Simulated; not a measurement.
# Molecular dynamics of Si$_{2}$H$_{5}$ (part 1 of 5)

Si$_{2}$H$_{5}$, multiplicity 2, computed with UKS LDA/def2-SVP.

It belongs to a series of runs on one base structure; here: dynamics from the highest image of the converged band. Figures and captions count atoms from 1; the log counts them from 0 in places.

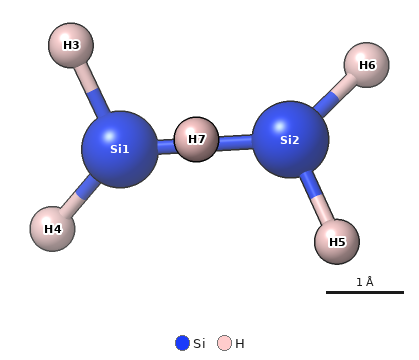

The starting structure (ball-and-stick view, seen on its broad side; atoms are numbered from 1 in the order of the input). Bond lengths as drawn: H–Si 1.50 to 1.52 Å and Si–Si 2.23 Å.

Input file
```yaml
crystal:
  periodic: [false, false, false]
  atoms:
    - { symbol: Si, position_ang: [-0.158012, -1.111621, -0.073839] }
    - { symbol: Si, position_ang: [0.033462, 1.103357, 0.069752] }
    - { symbol: H, position_ang: [0.084946, -1.774126, 1.249518] }
    - { symbol: H, position_ang: [-0.940295, -1.977504, -1.040275] }
    - { symbol: H, position_ang: [0.22281, 1.73115, -1.279678] }
    - { symbol: H, position_ang: [-0.46427, 2.076554, 1.118319] }
    - { symbol: H, position_ang: [1.282559, -0.115811, -0.089398] }
magnetization:
  spin_polarized: true
  initial_magnetization: 1
basis:
  gaussian: { orbitals: def2-SVP }
hamiltonian:
  xc: lda
md:
  timestep: 0.5
  n_steps: 200
  ensemble: nve
  temperature: 100.0
  initial_velocities: maxwell_boltzmann
  seed: 12260
```

Run on 1 thread of Arm Neoverse V2, 128 GiB of memory available, shared host.

Run as:
```bash
dft run input.yaml --threads 1 --pin off --max-ram 2048MiB --backend cpu --events-out ev --progress --plain --runs-dir out
```

Log
```
Engine: dft, aarch64-unknown-linux-gnu
Functional definition: SPW92
  exchange = slater_x
  correlation = pw_c
682 factors; their error is unknown
mean field evaluation 1: about -15762.9162 eV, gradient 1.0e1 eV
mean field evaluation 2: about -15763.4906 eV, gradient 6.9e0 eV
mean field evaluation 4: about -15763.9040 eV, gradient 2.1e-1 eV
mean field evaluation 8: about -15763.8399 eV, gradient 1.1e-1 eV
mean field evaluation 16: about -15763.8400 eV, gradient 4.9e-6 eV
mean field -15763.84003069 eV, -579.3104360133 hartree, gradient 4.9e-6 eV, S^2 0.752163; 0 other end points of the search recorded, 0 dependent functions left out
the calculation of the forces begins
reference -15763.84006174 eV, -579.3104371544 hartree; 17, 16 occupied and 44, 45 virtual orbitals, 682 factors
md step     0: t =     0.00 fs  T =   100.0 K  F+E_penalty+E_count = -15763.84003069 eV  E_kin = 0.064630 eV  conserved = -15763.77540069 eV  (26 SCF iters)
these checks for a lower state are left out or cut short: starts, cluster_reference, orbital_swaps, neighbouring_geometries, increment
682 factors; their error is unknown
mean field -15763.83916919 eV, -579.3104043536 hartree, gradient 1.0e-5 eV, S^2 0.752137; 0 other end points of the search recorded, 0 dependent functions left out
the calculation of the forces begins
reference -15763.83920019 eV, -579.3104054930 hartree; 17, 16 occupied and 44, 45 virtual orbitals, 682 factors
md step     1: t =     0.50 fs  T =    98.7 K  F+E_penalty+E_count = -15763.83916919 eV  E_kin = 0.063774 eV  conserved = -15763.77539509 eV  (23 SCF iters)
[... from here on the SCF iterations and repeated set-up lines of each step are left out, up to the last step ...]
md step     2: t =     1.00 fs  T =    95.0 K  F+E_penalty+E_count = -15763.83675424 eV  E_kin = 0.061374 eV  conserved = -15763.77537986 eV  (23 SCF iters)
md step     3: t =     1.50 fs  T =    89.2 K  F+E_penalty+E_count = -15763.83302766 eV  E_kin = 0.057671 eV  conserved = -15763.77535710 eV  (23 SCF iters)
md step     4: t =     2.00 fs  T =    82.0 K  F+E_penalty+E_count = -15763.82835106 eV  E_kin = 0.053022 eV  conserved = -15763.77532946 eV  (22 SCF iters)
md step     5: t =     2.50 fs  T =    74.1 K  F+E_penalty+E_count = -15763.82315996 eV  E_kin = 0.047859 eV  conserved = -15763.77530080 eV  (23 SCF iters)
md step     6: t =     3.00 fs  T =    66.0 K  F+E_penalty+E_count = -15763.81790885 eV  E_kin = 0.042635 eV  conserved = -15763.77527413 eV  (23 SCF iters)
md step     7: t =     3.50 fs  T =    58.4 K  F+E_penalty+E_count = -15763.81301972 eV  E_kin = 0.037767 eV  conserved = -15763.77525266 eV  (23 SCF iters)
md step     8: t =     4.00 fs  T =    52.0 K  F+E_penalty+E_count = -15763.80883484 eV  E_kin = 0.033597 eV  conserved = -15763.77523831 eV  (22 SCF iters)
md step     9: t =     4.50 fs  T =    47.0 K  F+E_penalty+E_count = -15763.80558354 eV  E_kin = 0.030351 eV  conserved = -15763.77523225 eV  (23 SCF iters)
md step    10: t =     5.00 fs  T =    43.5 K  F+E_penalty+E_count = -15763.80336350 eV  E_kin = 0.028129 eV  conserved = -15763.77523456 eV  (22 SCF iters)
md step    11: t =     5.50 fs  T =    41.6 K  F+E_penalty+E_count = -15763.80213932 eV  E_kin = 0.026895 eV  conserved = -15763.77524432 eV  (22 SCF iters)
md step    12: t =     6.00 fs  T =    41.0 K  F+E_penalty+E_count = -15763.80175763 eV  E_kin = 0.026498 eV  conserved = -15763.77525991 eV  (22 SCF iters)
md step    13: t =     6.50 fs  T =    41.3 K  F+E_penalty+E_count = -15763.80197573 eV  E_kin = 0.026697 eV  conserved = -15763.77527894 eV  (23 SCF iters)
md step    14: t =     7.00 fs  T =    42.1 K  F+E_penalty+E_count = -15763.80250016 eV  E_kin = 0.027202 eV  conserved = -15763.77529787 eV  (24 SCF iters)
md step    15: t =     7.50 fs  T =    42.9 K  F+E_penalty+E_count = -15763.80303322 eV  E_kin = 0.027719 eV  conserved = -15763.77531438 eV  (24 SCF iters)
md step    16: t =     8.00 fs  T =    43.3 K  F+E_penalty+E_count = -15763.80331558 eV  E_kin = 0.027990 eV  conserved = -15763.77532604 eV  (24 SCF iters)
md step    17: t =     8.50 fs  T =    43.1 K  F+E_penalty+E_count = -15763.80316509 eV  E_kin = 0.027834 eV  conserved = -15763.77533112 eV  (24 SCF iters)
md step    18: t =     9.00 fs  T =    42.0 K  F+E_penalty+E_count = -15763.80250368 eV  E_kin = 0.027175 eV  conserved = -15763.77532893 eV  (24 SCF iters)
md step    19: t =     9.50 fs  T =    40.3 K  F+E_penalty+E_count = -15763.80136819 eV  E_kin = 0.026048 eV  conserved = -15763.77531988 eV  (24 SCF iters)
md step    20: t =    10.00 fs  T =    38.1 K  F+E_penalty+E_count = -15763.79990281 eV  E_kin = 0.024597 eV  conserved = -15763.77530591 eV  (22 SCF iters)
md step    21: t =    10.50 fs  T =    35.7 K  F+E_penalty+E_count = -15763.79833124 eV  E_kin = 0.023042 eV  conserved = -15763.77528913 eV  (22 SCF iters)
md step    22: t =    11.00 fs  T =    33.5 K  F+E_penalty+E_count = -15763.79691635 eV  E_kin = 0.021643 eV  conserved = -15763.77527302 eV  (26 SCF iters)
md step    23: t =    11.50 fs  T =    31.9 K  F+E_penalty+E_count = -15763.79590911 eV  E_kin = 0.020648 eV  conserved = -15763.77526069 eV  (22 SCF iters)
md step    24: t =    12.00 fs  T =    31.3 K  F+E_penalty+E_count = -15763.79550028 eV  E_kin = 0.020246 eV  conserved = -15763.77525451 eV  (22 SCF iters)
md step    25: t =    12.50 fs  T =    31.8 K  F+E_penalty+E_count = -15763.79578376 eV  E_kin = 0.020528 eV  conserved = -15763.77525557 eV  (22 SCF iters)
md step    26: t =    13.00 fs  T =    33.2 K  F+E_penalty+E_count = -15763.79673926 eV  E_kin = 0.021476 eV  conserved = -15763.77526297 eV  (23 SCF iters)
md step    27: t =    13.50 fs  T =    35.5 K  F+E_penalty+E_count = -15763.79824099 eV  E_kin = 0.022966 eV  conserved = -15763.77527539 eV  (23 SCF iters)
md step    28: t =    14.00 fs  T =    38.4 K  F+E_penalty+E_count = -15763.80008539 eV  E_kin = 0.024795 eV  conserved = -15763.77529029 eV  (23 SCF iters)
md step    29: t =    14.50 fs  T =    41.4 K  F+E_penalty+E_count = -15763.80203503 eV  E_kin = 0.026731 eV  conserved = -15763.77530415 eV  (23 SCF iters)
md step    30: t =    15.00 fs  T =    44.2 K  F+E_penalty+E_count = -15763.80386872 eV  E_kin = 0.028554 eV  conserved = -15763.77531422 eV  (23 SCF iters)
md step    31: t =    15.50 fs  T =    46.6 K  F+E_penalty+E_count = -15763.80542497 eV  E_kin = 0.030106 eV  conserved = -15763.77531912 eV  (23 SCF iters)
md step    32: t =    16.00 fs  T =    48.4 K  F+E_penalty+E_count = -15763.80662923 eV  E_kin = 0.031312 eV  conserved = -15763.77531732 eV  (23 SCF iters)
md step    33: t =    16.50 fs  T =    49.8 K  F+E_penalty+E_count = -15763.80750651 eV  E_kin = 0.032197 eV  conserved = -15763.77530997 eV  (24 SCF iters)
md step    34: t =    17.00 fs  T =    50.9 K  F+E_penalty+E_count = -15763.80816935 eV  E_kin = 0.032871 eV  conserved = -15763.77529878 eV  (23 SCF iters)
md step    35: t =    17.50 fs  T =    51.8 K  F+E_penalty+E_count = -15763.80879186 eV  E_kin = 0.033506 eV  conserved = -15763.77528609 eV  (23 SCF iters)
md step    36: t =    18.00 fs  T =    53.1 K  F+E_penalty+E_count = -15763.80957222 eV  E_kin = 0.034298 eV  conserved = -15763.77527404 eV  (24 SCF iters)
md step    37: t =    18.50 fs  T =    54.8 K  F+E_penalty+E_count = -15763.81069421 eV  E_kin = 0.035428 eV  conserved = -15763.77526587 eV  (23 SCF iters)
md step    38: t =    19.00 fs  T =    57.3 K  F+E_penalty+E_count = -15763.81228774 eV  E_kin = 0.037025 eV  conserved = -15763.77526247 eV  (23 SCF iters)
md step    39: t =    19.50 fs  T =    60.6 K  F+E_penalty+E_count = -15763.81440561 eV  E_kin = 0.039140 eV  conserved = -15763.77526524 eV  (24 SCF iters)
md step    40: t =    20.00 fs  T =    64.6 K  F+E_penalty+E_count = -15763.81700875 eV  E_kin = 0.041735 eV  conserved = -15763.77527364 eV  (24 SCF iters)
md step    41: t =    20.50 fs  T =    69.1 K  F+E_penalty+E_count = -15763.81997101 eV  E_kin = 0.044684 eV  conserved = -15763.77528676 eV  (24 SCF iters)
md step    42: t =    21.00 fs  T =    73.9 K  F+E_penalty+E_count = -15763.82309636 eV  E_kin = 0.047794 eV  conserved = -15763.77530249 eV  (24 SCF iters)
md step    43: t =    21.50 fs  T =    78.7 K  F+E_penalty+E_count = -15763.82615023 eV  E_kin = 0.050832 eV  conserved = -15763.77531845 eV  (29 SCF iters)
md step    44: t =    22.00 fs  T =    82.9 K  F+E_penalty+E_count = -15763.82889801 eV  E_kin = 0.053567 eV  conserved = -15763.77533148 eV  (26 SCF iters)
md step    45: t =    22.50 fs  T =    86.4 K  F+E_penalty+E_count = -15763.83114963 eV  E_kin = 0.055810 eV  conserved = -15763.77533923 eV  (29 SCF iters)
md step    46: t =    23.00 fs  T =    88.9 K  F+E_penalty+E_count = -15763.83280092 eV  E_kin = 0.057462 eV  conserved = -15763.77533935 eV  (30 SCF iters)
md step    47: t =    23.50 fs  T =    90.6 K  F+E_penalty+E_count = -15763.83387109 eV  E_kin = 0.058541 eV  conserved = -15763.77533010 eV  (30 SCF iters)
md step    48: t =    24.00 fs  T =    91.6 K  F+E_penalty+E_count = -15763.83452985 eV  E_kin = 0.059219 eV  conserved = -15763.77531058 eV  (28 SCF iters)
md step    49: t =    24.50 fs  T =    92.6 K  F+E_penalty+E_count = -15763.83511090 eV  E_kin = 0.059829 eV  conserved = -15763.77528143 eV  (28 SCF iters)
md step    50: t =    25.00 fs  T =    94.2 K  F+E_penalty+E_count = -15763.83610583 eV  E_kin = 0.060863 eV  conserved = -15763.77524317 eV  (29 SCF iters)
md step    51: t =    25.50 fs  T =    97.4 K  F+E_penalty+E_count = -15763.83814242 eV  E_kin = 0.062943 eV  conserved = -15763.77519900 eV  (29 SCF iters)
md step    52: t =    26.00 fs  T =   103.3 K  F+E_penalty+E_count = -15763.84193849 eV  E_kin = 0.066786 eV  conserved = -15763.77515291 eV  (29 SCF iters)
md step    53: t =    26.50 fs  T =   113.2 K  F+E_penalty+E_count = -15763.84824087 eV  E_kin = 0.073132 eV  conserved = -15763.77510934 eV  (29 SCF iters)
md step    54: t =    27.00 fs  T =   127.9 K  F+E_penalty+E_count = -15763.85775459 eV  E_kin = 0.082682 eV  conserved = -15763.77507290 eV  (29 SCF iters)
md step    55: t =    27.50 fs  T =   148.6 K  F+E_penalty+E_count = -15763.87107212 eV  E_kin = 0.096025 eV  conserved = -15763.77504745 eV  (29 SCF iters)
md step    56: t =    28.00 fs  T =   175.7 K  F+E_penalty+E_count = -15763.88861534 eV  E_kin = 0.113580 eV  conserved = -15763.77503536 eV  (29 SCF iters)
md step    57: t =    28.50 fs  T =   209.8 K  F+E_penalty+E_count = -15763.91060067 eV  E_kin = 0.135564 eV  conserved = -15763.77503667 eV  (28 SCF iters)
md step    58: t =    29.00 fs  T =   250.6 K  F+E_penalty+E_count = -15763.93703715 eV  E_kin = 0.161986 eV  conserved = -15763.77505087 eV  (28 SCF iters)
md step    59: t =    29.50 fs  T =   298.1 K  F+E_penalty+E_count = -15763.96774977 eV  E_kin = 0.192676 eV  conserved = -15763.77507411 eV  (28 SCF iters)
md step    60: t =    30.00 fs  T =   351.7 K  F+E_penalty+E_count = -15764.00243304 eV  E_kin = 0.227329 eV  conserved = -15763.77510364 eV  (28 SCF iters)
md step    61: t =    30.50 fs  T =   410.9 K  F+E_penalty+E_count = -15764.04070863 eV  E_kin = 0.265573 eV  conserved = -15763.77513579 eV  (28 SCF iters)
md step    62: t =    31.00 fs  T =   475.0 K  F+E_penalty+E_count = -15764.08218282 eV  E_kin = 0.307015 eV  conserved = -15763.77516826 eV  (28 SCF iters)
md step    63: t =    31.50 fs  T =   543.5 K  F+E_penalty+E_count = -15764.12648484 eV  E_kin = 0.351285 eV  conserved = -15763.77520032 eV  (27 SCF iters)
md step    64: t =    32.00 fs  T =   615.9 K  F+E_penalty+E_count = -15764.17328018 eV  E_kin = 0.398047 eV  conserved = -15763.77523343 eV  (28 SCF iters)
md step    65: t =    32.50 fs  T =   691.6 K  F+E_penalty+E_count = -15764.22225435 eV  E_kin = 0.446986 eV  conserved = -15763.77526830 eV  (28 SCF iters)
md step    66: t =    33.00 fs  T =   770.2 K  F+E_penalty+E_count = -15764.27308296 eV  E_kin = 0.497774 eV  conserved = -15763.77530908 eV  (27 SCF iters)
md step    67: t =    33.50 fs  T =   851.0 K  F+E_penalty+E_count = -15764.32538115 eV  E_kin = 0.550023 eV  conserved = -15763.77535767 eV  (27 SCF iters)
md step    68: t =    34.00 fs  T =   933.4 K  F+E_penalty+E_count = -15764.37866255 eV  E_kin = 0.603247 eV  conserved = -15763.77541557 eV  (27 SCF iters)
md step    69: t =    34.50 fs  T =  1016.3 K  F+E_penalty+E_count = -15764.43230887 eV  E_kin = 0.656826 eV  conserved = -15763.77548244 eV  (27 SCF iters)
md step    70: t =    35.00 fs  T =  1098.6 K  F+E_penalty+E_count = -15764.48556286 eV  E_kin = 0.710006 eV  conserved = -15763.77555662 eV  (27 SCF iters)
md step    71: t =    35.50 fs  T =  1178.9 K  F+E_penalty+E_count = -15764.53754357 eV  E_kin = 0.761908 eV  conserved = -15763.77563562 eV  (27 SCF iters)
md step    72: t =    36.00 fs  T =  1255.7 K  F+E_penalty+E_count = -15764.58728142 eV  E_kin = 0.811566 eV  conserved = -15763.77571551 eV  (27 SCF iters)
md step    73: t =    36.50 fs  T =  1327.5 K  F+E_penalty+E_count = -15764.63377210 eV  E_kin = 0.857980 eV  conserved = -15763.77579168 eV  (27 SCF iters)
md step    74: t =    37.00 fs  T =  1392.8 K  F+E_penalty+E_count = -15764.67604117 eV  E_kin = 0.900181 eV  conserved = -15763.77586001 eV  (27 SCF iters)
md step    75: t =    37.50 fs  T =  1450.2 K  F+E_penalty+E_count = -15764.71320811 eV  E_kin = 0.937292 eV  conserved = -15763.77591659 eV  (27 SCF iters)
md step    76: t =    38.00 fs  T =  1498.7 K  F+E_penalty+E_count = -15764.74454732 eV  E_kin = 0.968589 eV  conserved = -15763.77595840 eV  (27 SCF iters)
md step    77: t =    38.50 fs  T =  1537.3 K  F+E_penalty+E_count = -15764.76954022 eV  E_kin = 0.993558 eV  conserved = -15763.77598197 eV  (27 SCF iters)
md step    78: t =    39.00 fs  T =  1565.7 K  F+E_penalty+E_count = -15764.78791965 eV  E_kin = 1.011932 eV  conserved = -15763.77598734 eV  (27 SCF iters)
md step    79: t =    39.50 fs  T =  1584.0 K  F+E_penalty+E_count = -15764.79968833 eV  E_kin = 1.023716 eV  conserved = -15763.77597222 eV  (27 SCF iters)
md step    80: t =    40.00 fs  T =  1592.4 K  F+E_penalty+E_count = -15764.80513276 eV  E_kin = 1.029195 eV  conserved = -15763.77593781 eV  (27 SCF iters)
md step    81: t =    40.50 fs  T =  1592.0 K  F+E_penalty+E_count = -15764.80480991 eV  E_kin = 1.028922 eV  conserved = -15763.77588752 eV  (27 SCF iters)
md step    82: t =    41.00 fs  T =  1583.9 K  F+E_penalty+E_count = -15764.79950967 eV  E_kin = 1.023685 eV  conserved = -15763.77582445 eV  (27 SCF iters)
md step    83: t =    41.50 fs  T =  1569.6 K  F+E_penalty+E_count = -15764.79020196 eV  E_kin = 1.014449 eV  conserved = -15763.77575328 eV  (26 SCF iters)
md step    84: t =    42.00 fs  T =  1550.8 K  F+E_penalty+E_count = -15764.77796370 eV  E_kin = 1.002284 eV  conserved = -15763.77567975 eV  (27 SCF iters)
md step    85: t =    42.50 fs  T =  1529.1 K  F+E_penalty+E_count = -15764.76389309 eV  E_kin = 0.988284 eV  conserved = -15763.77560957 eV  (27 SCF iters)
md step    86: t =    43.00 fs  T =  1506.2 K  F+E_penalty+E_count = -15764.74902393 eV  E_kin = 0.973477 eV  conserved = -15763.77554739 eV  (27 SCF iters)
md step    87: t =    43.50 fs  T =  1483.5 K  F+E_penalty+E_count = -15764.73425282 eV  E_kin = 0.958756 eV  conserved = -15763.77549693 eV  (27 SCF iters)
md step    88: t =    44.00 fs  T =  1461.9 K  F+E_penalty+E_count = -15764.72028658 eV  E_kin = 0.944827 eV  conserved = -15763.77545969 eV  (27 SCF iters)
md step    89: t =    44.50 fs  T =  1442.3 K  F+E_penalty+E_count = -15764.70762036 eV  E_kin = 0.932186 eV  conserved = -15763.77543474 eV  (27 SCF iters)
md step    90: t =    45.00 fs  T =  1425.2 K  F+E_penalty+E_count = -15764.69654821 eV  E_kin = 0.921127 eV  conserved = -15763.77542117 eV  (27 SCF iters)
md step    91: t =    45.50 fs  T =  1410.8 K  F+E_penalty+E_count = -15764.68719106 eV  E_kin = 0.911775 eV  conserved = -15763.77541585 eV  (27 SCF iters)
md step    92: t =    46.00 fs  T =  1398.9 K  F+E_penalty+E_count = -15764.67954161 eV  E_kin = 0.904126 eV  conserved = -15763.77541607 eV  (27 SCF iters)
md step    93: t =    46.50 fs  T =  1389.6 K  F+E_penalty+E_count = -15764.67350758 eV  E_kin = 0.898088 eV  conserved = -15763.77541923 eV  (27 SCF iters)
md step    94: t =    47.00 fs  T =  1382.5 K  F+E_penalty+E_count = -15764.66894851 eV  E_kin = 0.893523 eV  conserved = -15763.77542572 eV  (27 SCF iters)
md step    95: t =    47.50 fs  T =  1377.5 K  F+E_penalty+E_count = -15764.66569024 eV  E_kin = 0.890256 eV  conserved = -15763.77543386 eV  (27 SCF iters)
md step    96: t =    48.00 fs  T =  1374.1 K  F+E_penalty+E_count = -15764.66353699 eV  E_kin = 0.888093 eV  conserved = -15763.77544439 eV  (27 SCF iters)
md step    97: t =    48.50 fs  T =  1372.1 K  F+E_penalty+E_count = -15764.66226838 eV  E_kin = 0.886812 eV  conserved = -15763.77545687 eV  (27 SCF iters)
md step    98: t =    49.00 fs  T =  1371.1 K  F+E_penalty+E_count = -15764.66164131 eV  E_kin = 0.886169 eV  conserved = -15763.77547205 eV  (27 SCF iters)
md step    99: t =    49.50 fs  T =  1370.7 K  F+E_penalty+E_count = -15764.66139037 eV  E_kin = 0.885902 eV  conserved = -15763.77548857 eV  (27 SCF iters)
md step   100: t =    50.00 fs  T =  1370.5 K  F+E_penalty+E_count = -15764.66124095 eV  E_kin = 0.885736 eV  conserved = -15763.77550516 eV  (27 SCF iters)
md step   101: t =    50.50 fs  T =  1370.0 K  F+E_penalty+E_count = -15764.66092611 eV  E_kin = 0.885405 eV  conserved = -15763.77552113 eV  (27 SCF iters)
md step   102: t =    51.00 fs  T =  1368.8 K  F+E_penalty+E_count = -15764.66020205 eV  E_kin = 0.884667 eV  conserved = -15763.77553484 eV  (27 SCF iters)
md step   103: t =    51.50 fs  T =  1366.7 K  F+E_penalty+E_count = -15764.65886326 eV  E_kin = 0.883316 eV  conserved = -15763.77554704 eV  (27 SCF iters)
md step   104: t =    52.00 fs  T =  1363.4 K  F+E_penalty+E_count = -15764.65674038 eV  E_kin = 0.881183 eV  conserved = -15763.77555770 eV  (27 SCF iters)
md step   105: t =    52.50 fs  T =  1358.7 K  F+E_penalty+E_count = -15764.65369197 eV  E_kin = 0.878124 eV  conserved = -15763.77556832 eV  (27 SCF iters)
md step   106: t =    53.00 fs  T =  1352.3 K  F+E_penalty+E_count = -15764.64958375 eV  E_kin = 0.874004 eV  conserved = -15763.77557950 eV  (27 SCF iters)
md step   107: t =    53.50 fs  T =  1344.1 K  F+E_penalty+E_count = -15764.64427012 eV  E_kin = 0.868678 eV  conserved = -15763.77559162 eV  (27 SCF iters)
md step   108: t =    54.00 fs  T =  1333.7 K  F+E_penalty+E_count = -15764.63758160 eV  E_kin = 0.861977 eV  conserved = -15763.77560450 eV  (27 SCF iters)
md step   109: t =    54.50 fs  T =  1320.9 K  F+E_penalty+E_count = -15764.62932647 eV  E_kin = 0.853709 eV  conserved = -15763.77561700 eV  (27 SCF iters)
md step   110: t =    55.00 fs  T =  1305.4 K  F+E_penalty+E_count = -15764.61930931 eV  E_kin = 0.843682 eV  conserved = -15763.77562702 eV  (27 SCF iters)
md step   111: t =    55.50 fs  T =  1286.9 K  F+E_penalty+E_count = -15764.60736190 eV  E_kin = 0.831729 eV  conserved = -15763.77563246 eV  (27 SCF iters)
md step   112: t =    56.00 fs  T =  1265.3 K  F+E_penalty+E_count = -15764.59337582 eV  E_kin = 0.817744 eV  conserved = -15763.77563199 eV  (27 SCF iters)
md step   113: t =    56.50 fs  T =  1240.4 K  F+E_penalty+E_count = -15764.57732585 eV  E_kin = 0.801701 eV  conserved = -15763.77562507 eV  (27 SCF iters)
md step   114: t =    57.00 fs  T =  1212.5 K  F+E_penalty+E_count = -15764.55927834 eV  E_kin = 0.783666 eV  conserved = -15763.77561274 eV  (27 SCF iters)
```

The LDA/def2-SVP dynamics run behind this (7 atoms in its input) took 3.4 min of wall time on one thread of Arm Neoverse V2. The machine was shared, and the program was a development build.
